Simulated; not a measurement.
A series of calculations on H6C2O

### Relaxation

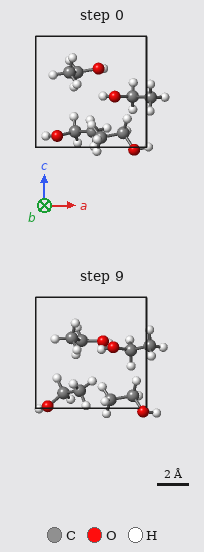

The structure of an amorphous cell of composition H₆C₂O before (top) and after (bottom) a relaxation, at one scale.

The picture is a ball-and-stick view of the cell of the calculation, seen along the b axis.

The cell holds 4 CH3CH2OH. The run prepares the start of a later molecular dynamics calculation, from a guessed geometry.

These are results of DFT PBE-D3(BJ), scalar-relativistic, plane waves, PAW, not measurements.

The input:
```yaml
accuracy: low
crystal:
  lattice:
    - [7.293633, 0.0, 0.0]
    - [0.0, 7.293633, 0.0]
    - [0.0, 0.0, 7.293633]
  atoms:
    - { symbol: C, position: [0.3047126, 0.8442156, 0.6758988] }
    - { symbol: C, position: [0.3748244, 1.0392912, 0.6769711] }
    - { symbol: O, position: [0.5675635, 1.0310032, 0.709426] }
    - { symbol: H, position: [0.6138233, 1.1558814, 0.7103411] }
    - { symbol: H, position: [0.3452162, 1.1058073, 0.5450054] }
    - { symbol: H, position: [0.3054322, 1.118789, 0.7845854] }
    - { symbol: H, position: [0.1568384, 0.8412397, 0.6515045] }
    - { symbol: H, position: [0.3729652, 0.7658284, 0.5681816] }
    - { symbol: H, position: [0.3332284, 0.7787948, 0.8074775] }
    - { symbol: C, position: [1.0377936, 0.3667129, 0.4503718] }
    - { symbol: C, position: [0.8748697, 0.4946436, 0.4581697] }
    - { symbol: O, position: [0.7140768, 0.3832273, 0.4566084] }
    - { symbol: H, position: [0.6086001, 0.4643766, 0.4615916] }
    - { symbol: H, position: [0.8808975, 0.5788022, 0.5830576] }
    - { symbol: H, position: [0.876699, 0.5882665, 0.3400707] }
    - { symbol: H, position: [1.1660792, 0.4442558, 0.4511754] }
    - { symbol: H, position: [1.0363367, 0.2746378, 0.5683804] }
    - { symbol: H, position: [1.0321432, 0.2840908, 0.3256816] }
    - { symbol: C, position: [0.5146135, 0.5903638, 0.1421288] }
    - { symbol: C, position: [0.3560848, 0.72393, 0.1420288] }
    - { symbol: O, position: [0.1944893, 0.6214316, 0.1013921] }
    - { symbol: H, position: [0.0918219, 0.7062529, 0.1010421] }
    - { symbol: H, position: [0.344835, 0.7912246, 0.2764196] }
    - { symbol: H, position: [0.3789583, 0.8315477, 0.039018] }
    - { symbol: H, position: [0.6432941, 0.660952, 0.1726144] }
    - { symbol: H, position: [0.4921648, 0.4842734, 0.2453123] }
    - { symbol: H, position: [0.5262476, 0.5245486, 0.0081923] }
    - { symbol: C, position: [0.5884239, 0.1224355, 0.0883216] }
    - { symbol: C, position: [0.7902499, 0.1464703, 0.1290629] }
    - { symbol: O, position: [0.8888314, 0.0730531, -0.0231277] }
    - { symbol: H, position: [1.0187851, 0.0879295, 0.001894] }
    - { symbol: H, position: [0.8222236, 0.2924551, 0.1486113] }
    - { symbol: H, position: [0.8264076, 0.0745077, 0.2564599] }
    - { symbol: H, position: [0.5049688, 0.1763719, 0.2005573] }
    - { symbol: H, position: [0.5525817, 0.1949641, -0.0376185] }
    - { symbol: H, position: [0.5567607, -0.0227247, 0.0701022] }
basis:
  ecutwfc: 420.0
kpoints:
  mp_grid: { grid: [1, 1, 1] }
hamiltonian:
  xc: pbe
  dispersion: d3bj
scf:
  occupations: { method: fermi_dirac, width: 0.05 }
  lower_state_search: "off"
relax:
  f_tol: 0.3
  max_steps: 15
  adjacent_minimum: "off"
output:
  write_density: true
  write_potential: true
  elf: true
  volumetric_format: npy
```

Run as
```bash
dft run input.yaml --threads 1 --pin off --max-ram 3072MiB --backend cpu --events-out ev --progress --plain --runs-dir out
```

Question: Describe what moved and what it gained.

Answer: After 8 accepted moves (9 points after the start) the energy has fallen by 1.154 eV per cell of the calculation. Largest force component: 0.55 eV/Å at the start, 0.21 eV/Å at the end. 1 step only repeated the SCF at the same geometry. The forces were under the threshold at step 1 (counted from 0), but the run went on from there. The largest move is that of H26, 1.14 Å roughly along −a. Largest moves by element: H 1.14 Å, O 0.94 Å, C 0.86 Å. The cell stays as it was. Some distances before and after: C29–O30 1.427 → 1.451 Å, C11–O12 1.427 → 1.444 Å, O21–H22 0.971 → 0.987 Å, O3–H4 0.971 → 0.981 Å. Bond angles that change, for instance: C20–O21–H22 107.7° → 105.0°, C19–C20–O21 107.1° → 109.7°, C2–C1–H9 110.0° → 112.1°. The run took 18 s on 1 thread of Intel(R) Xeon(R) Platinum 8488C (Sapphire Rapids), with other jobs on the host, peak memory 0.46 GiB.

Limits of the set-up: the program's low-accuracy preset was used; the periodic images lie only 7.3 Å apart, so the values are limited by the cell's size.

### Dynamics

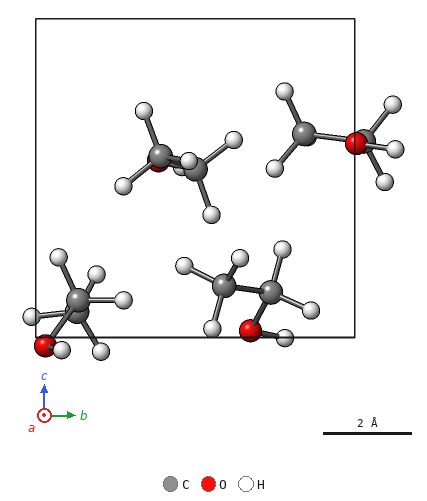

Starting frame of a dynamics run of a periodic cell with 4 CH3CH2OH at 0.789 g/cm³. Style: ball-and-stick. Shown: the simulation cell, along the a axis.

Method: DFT PBE-D3(BJ), scalar-relativistic, plane waves, PAW.

The input:
```yaml
accuracy: low
crystal:
  lattice:
    - [7.293633, 0.0, 0.0]
    - [0.0, 7.293633, 0.0]
    - [0.0, 0.0, 7.293633]
  atoms:
    - { symbol: C, position: [0.32522508, 0.83827494, 0.63463431] }
    - { symbol: C, position: [0.41456605, 1.0249059, 0.61110019] }
    - { symbol: O, position: [0.60794792, 1.00209998, 0.60441794] }
    - { symbol: H, position: [0.66222117, 1.12380356, 0.58642673] }
    - { symbol: H, position: [0.36349438, 1.09083915, 0.48384068] }
    - { symbol: H, position: [0.37470526, 1.11588845, 0.72656199] }
    - { symbol: H, position: [0.17513706, 0.84847079, 0.62466116] }
    - { symbol: H, position: [0.37327805, 0.74576125, 0.52595998] }
    - { symbol: H, position: [0.35760715, 0.77642927, 0.76793925] }
    - { symbol: C, position: [1.03072012, 0.38743195, 0.5650128] }
    - { symbol: C, position: [0.85893348, 0.49696839, 0.52384824] }
    - { symbol: O, position: [0.70133457, 0.38020676, 0.55042961] }
    - { symbol: H, position: [0.59290871, 0.45429153, 0.53067297] }
    - { symbol: H, position: [0.84907534, 0.61699895, 0.61580305] }
    - { symbol: H, position: [0.86168504, 0.54708167, 0.38065374] }
    - { symbol: H, position: [1.15109216, 0.47587026, 0.54970398] }
    - { symbol: H, position: [1.02856624, 0.33488278, 0.70657326] }
    - { symbol: H, position: [1.04487277, 0.27051476, 0.47050861] }
    - { symbol: C, position: [0.39721336, 0.58666228, 0.15790351] }
    - { symbol: C, position: [0.25135344, 0.7334279, 0.13722966] }
    - { symbol: O, position: [0.1090717, 0.66925582, 0.017082] }
    - { symbol: H, position: [0.03125832, 0.77753013, -0.00605195] }
    - { symbol: H, position: [0.19296463, 0.76975312, 0.27205216] }
    - { symbol: H, position: [0.31618431, 0.85926843, 0.08039327] }
    - { symbol: H, position: [0.51060147, 0.63653725, 0.24470568] }
    - { symbol: H, position: [0.33899264, 0.46171019, 0.22031948] }
    - { symbol: H, position: [0.4547333, 0.54975858, 0.02330716] }
    - { symbol: C, position: [0.67346802, 0.12503801, 0.07695264] }
    - { symbol: C, position: [0.8778047, 0.12921066, 0.1127215] }
    - { symbol: O, position: [0.97010964, 0.02609851, -0.03028387] }
    - { symbol: H, position: [1.0920842, 0.07703789, -0.04390099] }
    - { symbol: H, position: [0.92953701, 0.27126907, 0.11253424] }
    - { symbol: H, position: [0.90851926, 0.06736924, 0.24746795] }
    - { symbol: H, position: [0.60073864, 0.18640906, 0.19360811] }
    - { symbol: H, position: [0.63933141, 0.20010898, -0.04868956] }
    - { symbol: H, position: [0.6265054, -0.01731429, 0.06081052] }
basis:
  ecutwfc: 420.0
kpoints:
  mp_grid: { grid: [1, 1, 1] }
hamiltonian:
  xc: pbe
  dispersion: d3bj
scf:
  occupations: { method: fermi_dirac, width: 0.05 }
  lower_state_search: "off"
md:
  timestep: 0.5
  n_steps: 300
  ensemble: nvt_langevin
  temperature: 500.0
  initial_velocities: maxwell_boltzmann
  seed: 296698
  friction: 0.02
```

Command:
```bash
dft run input.yaml --threads 1 --pin off --max-ram 3072MiB --backend cpu --events-out ev --progress --plain --runs-dir out
```

Q: Predict how the run goes.

A: The mean temperature in the second half is 531 K (standard deviation 53 K). The potential energy in the second half lies on average 58.7 meV per atom above the first frame. Root-mean-square distances from the starting positions over the second half, with the common drift of all atoms taken out: H 0.95 Å, O 0.61 Å, C 0.56 Å. The heavy atoms stay within a fraction of a molecule's size of their starting places; so short a run doesn't tell a liquid from a solid.

Along the run (each row but the first and the last is the mean over the interval that it begins):

```csv
time (fs),potential energy (meV/atom),T (K)
0.0,0.0,486
25.0,44.6,480
50.0,50.8,459
75.0,55.9,517
100.0,67.2,541
125.0,53.0,536
150.0,56.4,437
```

The paths of the atoms:

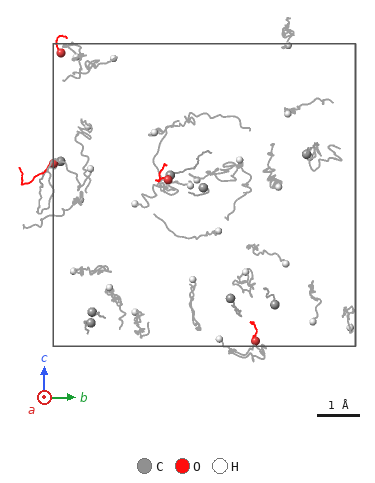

Limits of the set-up: the program's low-accuracy preset was used; the periodic images lie only 7.3 Å apart, so the values are limited by the cell's size.

Cost: 6.7 min on 1 thread of Intel(R) Xeon(R) Platinum 8488C (Sapphire Rapids), on a shared host, peak memory 0.48 GiB.

### Dynamics

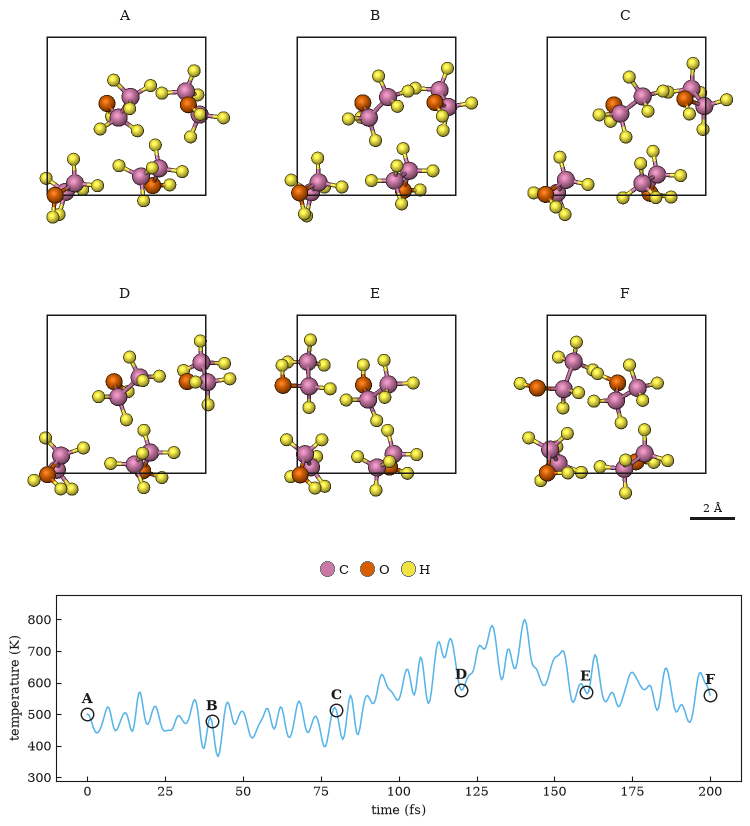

Molecular dynamics of a periodic cell with 4 CH3CH2OH at 0.789 g/cm³, 200 fs long. It starts from the last geometry of an earlier run, with fresh velocities. Frames (A at 0 fs, B at 40 fs, C at 80 fs, D at 120 fs, E at 160 fs, F at 200 fs) and the history of the run. A ball-and-stick model of the simulation cell, seen along the a axis. Atoms that leave the cell re-enter on the other side.

All numbers below come from DFT PBE-D3(BJ), scalar-relativistic, plane waves, PAW. Settings: plane-wave cutoff 420 eV; k-point mesh 1 × 1 × 1; Fermi-Dirac smearing 0.05 eV; low-accuracy preset; Nosé-Hoover thermostat (NVT); set temperature 500 K; time step 0.5 fs; thermostat time 50.0 fs.

> Describe the run.

In the second half of the run the atoms are, in the root-mean-square, this far from where they began (common drift taken out): H 1.22 Å, C 0.90 Å, O 0.69 Å. The heavy atoms stay within a fraction of a molecule's size of their starting places; so short a run doesn't tell a liquid from a solid. The mean temperature in the second half is 621 K (standard deviation 70 K). The potential energy in the second half lies on average 10.6 meV per atom above the first frame. The conserved quantity stays between −0.15 and 0.41 meV per atom of its start. A straight-line fit has a slope that amounts to +0.14 meV per atom over 200 fs (0.2 % of the mean kinetic energy), and the ripple about it is 0.9 % of the kinetic energy's fluctuation. With a drift under 2 % and a ripple under 7 %, the integration is accurate.

Limits of the set-up: the program's low-accuracy preset was used; the periodic images lie only 7.3 Å apart, so the values are limited by the cell's size.

Cost: 8.1 min on 1 thread of Intel(R) Xeon(R) Platinum 8488C (Sapphire Rapids) (shared host), peak memory 0.49 GiB.
